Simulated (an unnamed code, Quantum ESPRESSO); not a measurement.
# Mg(0001), 4 layers, one monolayer of Cl on fcc sites: vacuum level and surface dipole, part 2 of 5

Aim: the work function of each face of Mg(0001), 4 layers, one monolayer of Cl on fcc sites, and how it moves with functional, pseudopotentials and boundary condition.

Quantum ESPRESSO 7.5; plane-wave DFT, PBE, GBRV ultrasoft pseudopotentials; geometry and cross-check by the unnamed code with PAW datasets.

So far. Step 2 (Relaxation with the unnamed code):  Held were the atoms numbered 1 and 2; the forces quoted are those on the free ones.

## Step 3: Ground state

The two faces differ, so the slab has a dipole. tefield with eamp = 0 and dipfield cancel the false field of the periodic images; the ramp (emaxpos, eopreg) must lie in the vacuum. pw.x drops all symmetry for this, which costs k-points.

Level of this step: plane-wave DFT, PBE, GBRV ultrasoft pseudopotentials (Quantum ESPRESSO 7.5).

scf.in reads:

```
&control
  prefix = 'scf'
  outdir = './out'
  pseudo_dir = './pseudo'
  calculation = 'scf'
  tprnfor = .true.
  tefield = .true.
  dipfield = .true.
/
&system
  ibrav = 0
  nat = 5
  ntyp = 2
  ecutwfc = 40
  ecutrho = 200
  occupations = 'smearing'
  smearing = 'mv'
  degauss = 0.02
  edir = 3
  emaxpos = 0.97
  eopreg = 0.04
  eamp = 0.0
/
&electrons
  conv_thr = 1e-07
  mixing_beta = 0.4
  electron_maxstep = 120
  mixing_mode = 'local-TF'
/
ATOMIC_SPECIES
  Mg  24.3050  mg_pbe_v1.4.uspp.F.UPF
  Cl  35.4500  cl_pbe_v1.4.uspp.F.UPF
CELL_PARAMETERS angstrom
  3.20999999997226 0.00000000000000 0.00000000000000
  1.60499999998613 2.77994154612402 0.00000000000000
  0.00000000000000 0.00000000000000 26.81956000000000
ATOMIC_POSITIONS crystal
  Mg  0.666666666667 0.666666666667 0.309475621500
  Mg  -0.000000000000 -0.000000000000 0.406662898300
  Mg  0.666666666667 0.666666666667 0.503013313158
  Mg  -0.000000000000 -0.000000000000 0.598300791258
  Cl  0.333333333333 0.333333333333 0.656789154435
K_POINTS automatic
  12 12 1 0 0 0
```

On the command line:

```
$ OMP_NUM_THREADS=1 mpirun -n 4 pw.x -nk 4 -in scf.in > scf.out
```

Output:

```text
Program PWSCF v.7.5 starts
[citation notice left out]

     Parallel version (MPI & OpenMP), running on       4 processor cores
     Number of MPI processes:                 4
     Threads/MPI process:                     1

     MPI processes distributed on     1 nodes
[...]
Current dimensions of program PWSCF are:
     Max number of different atomic species (ntypx) = 10
     Max number of k-points (npk) =  40000
     Max angular momentum in pseudopotentials (lmaxx) =  4
     Presently no symmetry can be used with electric field

     K-points division:     npool     =       4
     Subspace diagonalization in iterative solution of the eigenvalue problem:
     a serial algorithm will be used

     G-vector sticks info
     --------------------
     sticks:   dense  smooth     PW     G-vecs:    dense   smooth      PW
     Sum         511     409    139                77323    55093   10323

     Using Slab Decomposition

     bravais-lattice index     =            0
     lattice parameter (alat)  =       6.0660  a.u.
     unit-cell volume          =    1615.0611 (a.u.)^3
     number of atoms/cell      =            5
     number of atomic types    =            2
     number of electrons       =        47.00
     number of Kohn-Sham states=           29
     kinetic-energy cutoff     =      40.0000  Ry
     charge density cutoff     =     200.0000  Ry
     scf convergence threshold =      1.0E-07
     mixing beta               =       0.4000
     number of iterations used =            8  local-TF  mixing
     Exchange-correlation=  SLA  PW   PBX  PBC
                           (   1   4   3   4   0   0   0)

     celldm(1)=   6.066021  celldm(2)=   0.000000  celldm(3)=   0.000000
     celldm(4)=   0.000000  celldm(5)=   0.000000  celldm(6)=   0.000000

     crystal axes: (cart. coord. in units of alat)
               a(1) = (   1.000000   0.000000   0.000000 )
               a(2) = (   0.500000   0.866025   0.000000 )
               a(3) = (   0.000000   0.000000   8.355003 )

     reciprocal axes: (cart. coord. in units 2 pi/alat)
               b(1) = (  1.000000 -0.577350  0.000000 )
               b(2) = (  0.000000  1.154701  0.000000 )
               b(3) = (  0.000000  0.000000  0.119689 )

     PseudoPot. # 1 for Mg read from file:
     ./pseudo/mg_pbe_v1.4.uspp.F.UPF
     Pseudo is Ultrasoft, Zval = 10.0
     Generated by new atomic code, or converted to UPF format
     Using radial grid of  821 points,  7 beta functions with:
                l(1) =   0
                l(2) =   0
                l(3) =   0
                l(4) =   1
                l(5) =   1
                l(6) =   2
                l(7) =   2
     Q(r) pseudized with  8 coefficients,  rinner =    1.200   1.200   1.200
                                                       1.200   1.200

     PseudoPot. # 2 for Cl read from file:
     ./pseudo/cl_pbe_v1.4.uspp.F.UPF
     Pseudo is Ultrasoft + core correction, Zval =  7.0
     Generated by new atomic code, or converted to UPF format
     Using radial grid of  909 points,  6 beta functions with:
                l(1) =   0
                l(2) =   0
                l(3) =   1
                l(4) =   1
                l(5) =   2
                l(6) =   2
     Q(r) pseudized with  8 coefficients,  rinner =    1.300   1.300   1.300
                                                       1.300   1.300

     atomic species   valence    mass     pseudopotential
     Mg               10.00    24.30500     Mg( 1.00)
     Cl                7.00    35.45000     Cl( 1.00)

     No symmetry found

   Cartesian axes

     site n.     atom                  positions (alat units)
         1        Mg     tau(   1) = (   1.0000000   0.5773503   2.5856698  )
         2        Mg     tau(   2) = (   0.0000000   0.0000000   3.3976698  )
         3        Mg     tau(   3) = (   1.0000000   0.5773503   4.2026778  )
         4        Mg     tau(   4) = (   0.0000000   0.0000000   4.9988050  )
         5        Cl     tau(   5) = (   0.5000000   0.2886751   5.4874754  )

     number of k points=    74  Marzari-Vanderbilt smearing, width (Ry)=  0.0200
                       cart. coord. in units 2pi/alat
        k(    1) = (   0.0000000   0.0000000   0.0000000), wk =   0.0138889
        k(    2) = (   0.0000000   0.0962250   0.0000000), wk =   0.0277778
        k(    3) = (   0.0000000   0.1924501   0.0000000), wk =   0.0277778
        k(    4) = (   0.0000000   0.2886751   0.0000000), wk =   0.0277778
        k(    5) = (   0.0000000   0.3849002   0.0000000), wk =   0.0277778
        k(    6) = (   0.0000000   0.4811252   0.0000000), wk =   0.0277778
        k(    7) = (   0.0000000  -0.5773503   0.0000000), wk =   0.0138889
        k(    8) = (   0.0833333  -0.0481125   0.0000000), wk =   0.0277778
        k(    9) = (   0.0833333   0.0481125   0.0000000), wk =   0.0277778
        k(   10) = (   0.0833333   0.1443376   0.0000000), wk =   0.0277778
[...]
k(   74) = (  -0.5000000  -0.2886751   0.0000000), wk =   0.0138889

     Dense  grid:    77323 G-vectors     FFT dimensions: (  27,  27, 240)

     Smooth grid:    55093 G-vectors     FFT dimensions: (  25,  25, 216)

     Initial potential from superposition of free atoms

     starting charge      45.7991, renormalised to      47.0000

     negative rho (up, down):  1.571E-02 0.000E+00

     Adding external electric field

     Computed dipole along edir(3) :
        Dipole               -1.8830 Ry au,         -4.7862 Debye
        Dipole field         -0.0147 Ry au,

        Potential amp.        1.4257 Ry
        Total length         48.6544 bohr

     Starting wfcs are   24 randomized atomic wfcs +    5 random wfcs

     Self-consistent Calculation

     iteration #  1     ecut=    40.00 Ry     beta= 0.40
     Davidson diagonalization with overlap
     ethr =  1.00E-02,  avg # of iterations =  9.5

     negative rho (up, down):  1.176E-01 0.000E+00

     Adding external electric field

     Computed dipole along edir(3) :
        Dipole                3.1176 Ry au,          7.9242 Debye
        Dipole field          0.0243 Ry au,

        Potential amp.       -2.3605 Ry
        Total length         48.6544 bohr

     total energy              =    -524.64722497 Ry
[...]
Dipole               -0.1780 Ry au,         -0.4524 Debye
[...]
total energy              =    -534.71446732 Ry
     estimated scf accuracy    <       0.04288061 Ry

     iteration # 14     ecut=    40.00 Ry     beta= 0.40
[...]
negative rho (up, down):  3.250E-02 0.000E+00

[...]
Dipole               -0.2247 Ry au,         -0.5711 Debye
[...]
total energy              =    -534.71733876 Ry
     estimated scf accuracy    <       0.00325489 Ry

[...]
iteration # 20     ecut=    40.00 Ry     beta= 0.40
[...]
negative rho (up, down):  1.452E-02 0.000E+00

[...]
Dipole               -0.1042 Ry au,         -0.2648 Debye
[...]
total energy              =    -534.71654879 Ry
     estimated scf accuracy    <       0.00006229 Ry

     iteration # 21     ecut=    40.00 Ry     beta= 0.40
[...]
negative rho (up, down):  1.454E-02 0.000E+00

[...]
Dipole               -0.1022 Ry au,         -0.2598 Debye
[...]
total energy              =    -534.71655443 Ry
     estimated scf accuracy    <       0.00001798 Ry

     iteration # 22     ecut=    40.00 Ry     beta= 0.40
[...]
negative rho (up, down):  1.442E-02 0.000E+00

[...]
Dipole               -0.1057 Ry au,         -0.2688 Debye
[...]
total energy              =    -534.71655667 Ry
     estimated scf accuracy    <       0.00003929 Ry

     iteration # 23     ecut=    40.00 Ry     beta= 0.40
[...]
negative rho (up, down):  1.440E-02 0.000E+00

[...]
Dipole               -0.1066 Ry au,         -0.2710 Debye
[...]
total energy              =    -534.71655906 Ry
     estimated scf accuracy    <       0.00000450 Ry

     iteration # 24     ecut=    40.00 Ry     beta= 0.40
[...]
negative rho (up, down):  1.442E-02 0.000E+00

[...]
Dipole               -0.1065 Ry au,         -0.2707 Debye
[...]
total energy              =    -534.71655995 Ry
     estimated scf accuracy    <       0.00000099 Ry

     iteration # 25     ecut=    40.00 Ry     beta= 0.40
[...]
negative rho (up, down):  1.442E-02 0.000E+00

[...]
Dipole               -0.1065 Ry au,         -0.2706 Debye
[...]
total energy              =    -534.71656024 Ry
     estimated scf accuracy    <       0.00000049 Ry

     iteration # 26     ecut=    40.00 Ry     beta= 0.40
[...]
negative rho (up, down):  1.441E-02 0.000E+00

[...]
Dipole               -0.1066 Ry au,         -0.2709 Debye
[...]
total energy              =    -534.71656077 Ry
     estimated scf accuracy    <       0.00000067 Ry

     iteration # 27     ecut=    40.00 Ry     beta= 0.40
[...]
negative rho (up, down):  1.442E-02 0.000E+00

[...]
Dipole               -0.1058 Ry au,         -0.2689 Debye
[...]
End of self-consistent calculation

          k = 0.0000 0.0000 0.0000 (  6811 PWs)   bands (ev):

   -75.9485 -75.8735 -75.6798 -75.6086 -42.7263 -42.7263 -42.6904 -42.6659
   -42.6180 -42.6180 -42.4532 -42.4368 -42.4368 -42.3737 -42.3737 -42.3663
   -16.7445  -6.5459  -5.9604  -4.8802  -3.3085  -2.1950  -2.1950  -1.3438
     1.1073   3.1404   4.1202   4.8403   5.0371

          k = 0.0000 0.0962 0.0000 (  6851 PWs)   bands (ev):

   -75.9484 -75.8734 -75.6797 -75.6085 -42.7279 -42.7267 -42.6902 -42.6657
   -42.6195 -42.6184 -42.4530 -42.4384 -42.4372 -42.3752 -42.3741 -42.3661
   -16.6844  -6.4335  -5.8417  -4.7616  -3.1975  -2.5666  -2.2678  -1.2163
     1.2345   3.2755   4.2624   4.9659   5.1726

          k = 0.0000 0.1925 0.0000 (  6863 PWs)   bands (ev):

   -75.9480 -75.8731 -75.6794 -75.6082 -42.7324 -42.7278 -42.6895 -42.6652
   -42.6236 -42.6194 -42.4524 -42.4425 -42.4383 -42.3793 -42.3751 -42.3657
   -16.5136  -6.1155  -5.4848  -4.4066  -3.4825  -2.8137  -2.4573  -0.8538
     1.5920   3.6501   4.6631   5.2880   5.5540

          k = 0.0000 0.2887 0.0000 (  6875 PWs)   bands (ev):

   -75.9476 -75.8726 -75.6789 -75.6077 -42.7385 -42.7293 -42.6885 -42.6645
   -42.6291 -42.6208 -42.4517 -42.4481 -42.4397 -42.3848 -42.3765 -42.3652
   -16.2628  -5.6772  -4.8841  -4.4706  -3.8094  -2.6973  -2.2397  -0.2640
     2.1194   4.1064   4.3589   5.0035   5.4127

          k = 0.0000 0.3849 0.0000 (  6904 PWs)   bands (ev):

   -75.9471 -75.8722 -75.6785 -75.6073 -42.7446 -42.7308 -42.6876 -42.6638
   -42.6346 -42.6222 -42.4537 -42.4509 -42.4411 -42.3903 -42.3779 -42.3646
   -15.9872  -5.6445  -4.9140  -4.0123  -2.9758  -2.9191  -1.4309   0.5199
     2.0025   2.7751   3.2804   4.2533   5.0752

          k = 0.0000 0.4811 0.0000 (  6930 PWs)   bands (ev):

   -75.9468 -75.8719 -75.6782 -75.6070 -42.7490 -42.7319 -42.6869 -42.6633
   -42.6386 -42.6232 -42.4578 -42.4504 -42.4421 -42.3943 -42.3790 -42.3642
   -15.7659  -6.1904  -4.6002  -3.0718  -2.8772  -1.8980  -0.4478   0.1567
     1.1131   1.6730   2.5460   3.9457   4.4039

[...]
the Fermi energy is     0.2560 ev

!    total energy              =    -534.71656077 Ry
     estimated scf accuracy    <       0.00000002 Ry
     smearing contrib. (-TS)   =       0.00027187 Ry
     internal energy E=F+TS    =    -534.71683264 Ry

     The total energy is F=E-TS. E is the sum of the following terms:
     one-electron contribution =   -2830.24171969 Ry
     hartree contribution      =    1400.46687110 Ry
     xc contribution           =     -77.05138960 Ry
     ewald contribution        =     972.10931848 Ry
     electric field correction =       0.00008708 Ry

     convergence has been achieved in  27 iterations

     negative rho (up, down):  1.442E-02 0.000E+00

     Forces acting on atoms (cartesian axes, Ry/au):

     atom    1 type  1   force =     0.00000010   -0.00000012   -0.00067844
     atom    2 type  1   force =     0.00000004    0.00000016    0.00084835
     atom    3 type  1   force =     0.00000012   -0.00000030    0.00045287
     atom    4 type  1   force =    -0.00000036    0.00000015   -0.00026816
     atom    5 type  2   force =     0.00000010    0.00000012   -0.00035462

     Total force =     0.001258     Total SCF correction =     0.000640
     SCF correction compared to forces is large: reduce conv_thr to get better values

[...]
=------------------------------------------------------------------------------=
   JOB DONE.
=------------------------------------------------------------------------------=
[key lines of the parts left out:]
Dipole field         -0.0008 Ry au,
```

Read from the output:

| Item | Value |
| --- | --- |
| free energy | -7275.1894 eV |
| Fermi energy | 0.256 eV |
| dipole along the normal | -0.05598 e·Å |

The run needed 27 iterations to bring the estimated error under 1e-07 Ry; the largest force on any atom, held or free, is 0.02 eV/Å.

## Step 4: Electrostatic potential

The vacuum level is read from the electrostatic potential (plot_num = 11), averaged over planes.

pot.in reads:

```
&inputpp
  prefix = 'scf'
  outdir = './out'
  filplot = 'pot.dat'
  plot_num = 11
/
```

On the command line:

```
$ OMP_NUM_THREADS=1 mpirun -n 4 pp.x -in pot.in > pot.out
```

Output:

```text
[banner, memory and clock lines left out]
Program POST-PROC v.7.5 starts

          URL

     ./out/scf.save/

     IMPORTANT: XC functional enforced from input :
     Exchange-correlation= PBE
                           (   1   4   3   4   0   0   0)
     Any further DFT definition will be discarded
     Please, verify this is what you really want

     negative rho (up, down):  1.442E-02 0.000E+00

     Adding external electric field

     Computed dipole along edir(3) :
        Dipole               -0.1058 Ry au,         -0.2689 Debye
        Dipole field         -0.0008 Ry au,

        Potential amp.        0.0801 Ry
        Total length         48.6544 bohr

     Calling punch_plot, plot_num =  11

     Adding external electric field

     Computed dipole along edir(3) :
        Dipole               -0.1058 Ry au,         -0.2689 Debye
        Dipole field         -0.0008 Ry au,

        Potential amp.        0.0801 Ry
        Total length         48.6544 bohr

     Writing data to file  pot.dat
     Message from routine chdens:
     namelist plot not found or invalid, exiting
```

Read from the output:

```
work function of the upper face                                       : 4.894 eV
slope of the potential above                                          : 1.41e-5 eV/Å
upper vacuum line continued to the top atoms, over the Fermi level    : 4.894 eV
work function of the lower face                                       : 3.759 eV
slope of the potential below                                          : -3.93e-4 eV/Å
lower vacuum line continued to the bottom atoms, over the Fermi level : 3.757 eV
```

The potential energy, planar mean oscillates, so the rows of the table below give means over windows of 2 Å about each position, cut where the curve ends. Its maxima inside the range that stand out by 2 % of the span (Å: eV): 9.6: 1.04, 12.2: 1.01, 14.8: 1.05, 16.9: -3.64, 23.2: 4.89. Its minima: 8.3: -10.8, 11.0: -10.8, 13.5: -10.9, 16.1: -11.4, 17.5: -15.6.

Electrostatic potential energy of an electron, with the sawtooth; zero at the Fermi level. Potential energy, planar mean against z; means over each step:

| z (Å) | potential energy, planar mean (eV) |
| --- | --- |
| 0 | 3.80 |
| 2 | 3.76 |
| 4 | 3.75 |
| 6 | 3.32 |
| 8 | -4.80 |
| 10 | -2.90 |
| 12 | -2.29 |
| 14 | -4.39 |
| 16 | -5.95 |
| 18 | -5.19 |
| 20 | 4.83 |
| 22 | 4.89 |
| 24 | 4.89 |
| 26 | 4.75 |

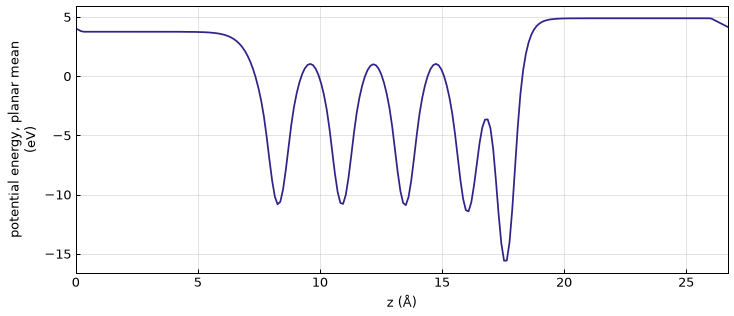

Potential energy, planar mean, plotted against z.

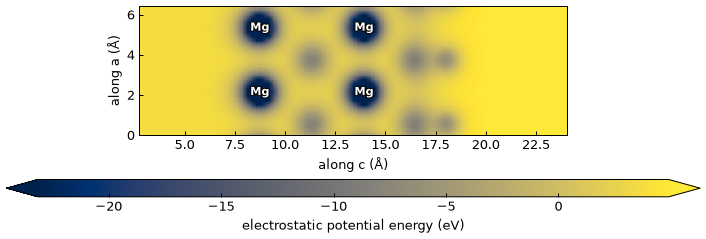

Electrostatic potential energy in the ca plane at fractional y = 0.667, with atoms of Mg within 0.2 Å of it. With pseudopotentials it is smooth inside the atoms' cores, unlike the true potential. The far vacuum is left out of the map.

The vacuum is flat to 0.4 meV/Å, so its level is well defined. Inside the slab the curve depends on the local part of the pseudopotentials; only the vacuum level has a meaning of its own.

## Step 5: Planar and running averages

average.x takes the planar mean and smooths it over a window of one repeat.

avg.in reads:

```
1
pot.dat
1.0
412
3
4.9256089384
```

On the command line:

```
$ OMP_NUM_THREADS=1 average.x < avg.in > avg.out
```

Output:

```text
[banner, memory and clock lines left out]
Program AVERAGE v.7.5 starts

          URL

     Reading header from file  pot.dat
     Reading data from file  pot.dat
     Output written to file avg.dat

[...]
```

The potential energy (planar mean) oscillates, so the rows of the table below give means over windows of 2.5 Å about each position, cut where the curve ends. Its maxima inside the range that stand out by 2 % of the span (Å: eV): 9.6: 1.04, 12.2: 1.01, 14.8: 1.04, 16.8: -3.59, 25.8: 4.90. Its minima: 8.3: -10.8, 10.9: -10.8, 13.5: -10.9, 16.1: -11.4, 17.6: -15.7.

Electrostatic potential energy of an electron, with the sawtooth; zero at the Fermi level; window 2.6065 Å. Potential energy against z; means over each step:

| z (Å) | planar mean (eV) | running mean (eV) |
| --- | --- | --- |
| 0.0 | 3.79 | 3.96 |
| 2.5 | 3.76 | 3.76 |
| 5.0 | 3.69 | 3.56 |
| 7.5 | -2.65 | -1.60 |
| 10.0 | -3.59 | -3.70 |
| 12.5 | -3.64 | -3.76 |
| 15.0 | -3.86 | -4.29 |
| 17.5 | -6.27 | -5.72 |
| 20.0 | 4.77 | 3.99 |
| 22.5 | 4.89 | 4.89 |
| 25.0 | 4.88 | 4.80 |

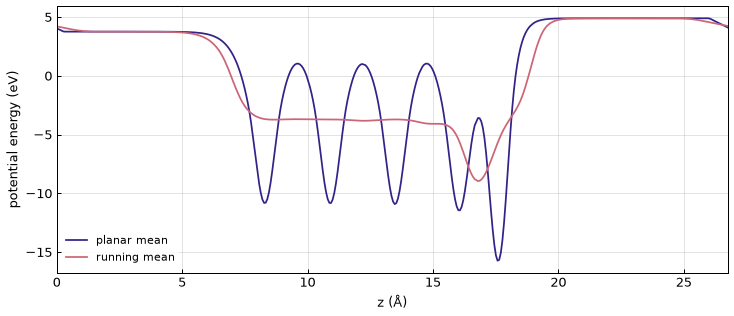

Potential energy, plotted against z.

Where the running mean is not flat inside, average.x's window, rounded to the grid, doesn't match the spacings there.

[end of part 2 of 5]

[Logs are printed without paths, hosts, clocks, repeated set-up lines and the standing remarks that a program may print on its own settings, such as how far it seeks lower states.]

[Hosts, paths, dates, database ids (printed as entryN), source tags and the programs' standing remarks are cut or masked in the printed files.]

[Maps of the electrostatic potential energy from the unnamed code leave out the sawtooth potential of an applied field or a dipole correction, so their vacuum need not be flat; planar profiles and work functions include it.]
